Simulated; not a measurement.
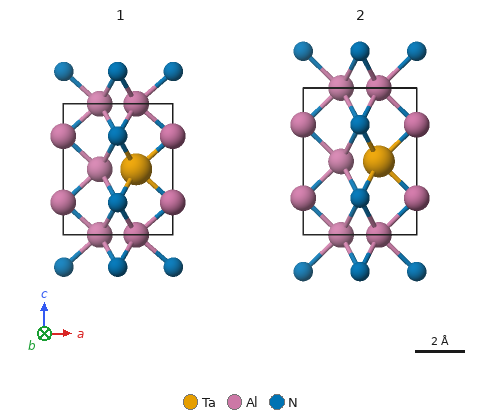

Two geometries of crystalline TaAl$_{5}$N$_{6}$ (a generated structure, set up in P-6m2) (coarse preliminary run), drawn at one scale. One is the start of a relaxation, the other its converged end. The picture is a ball-and-stick view of the cell of the calculation, seen along the b axis.

The calculation used DFT PBE, scalar-relativistic, plane waves, PAW. Settings: plane-wave cutoff 420 eV; k-point mesh 6 × 6 × 4; occupations gaussian; smearing width 0.1 eV; no spin polarisation; cell and atoms relaxed; force threshold 0.04 eV/Å; at most 70 steps.

Which of the two is the end point?

Structure 1 is the relaxed one. The largest moves relative to the cell, 0.032 Å, are those of N atoms. By element the largest moves are N 0.032 Å, Al 0.015 Å. Ta stays in place. Cell: a = b 5.444 → 5.250 Å (−3.6 %), c 6.100 → 5.445 Å (−10.7 %). Volume −17.0 %. Some distances before and after: Al–Ta 3.050 → 2.723 Å, Al–N 2.190 → 2.005 Å, Al–N 2.190 → 2.033 Å, N–Ta 2.190 → 2.070 Å. Among the angles between lasting bonds that change: N–Al–N 88.3° → 82.1°, Ta–N–Al 88.3° → 82.9°, Al–N–Al 91.7° → 97.0°. The space group stays P-6m2 (No. 187). After 5 accepted moves (7 points after the start) the energy has fallen by 294 meV per atom. The largest force component goes from 0.24 to 0.0027 eV/Å. Pressure: −26.07 GPa at the start and 0.00 GPa at the end. At 2 points the geometry stayed and the basis and grid were re-selected for the new cell (energy shift of 2.2 meV per atom at most each time).

The PBE cell relaxation behind this (12 atoms in its input) took 1.7 min (wall time) on one thread of Arm Neoverse V2, with a peak memory of 0.42 GiB. Command: `dft run input.yaml --threads 1 --pin off --max-ram 2560MiB --backend cpu --events-out ev --progress --plain --runs-dir out`. The host was shared, and the program was a development build.
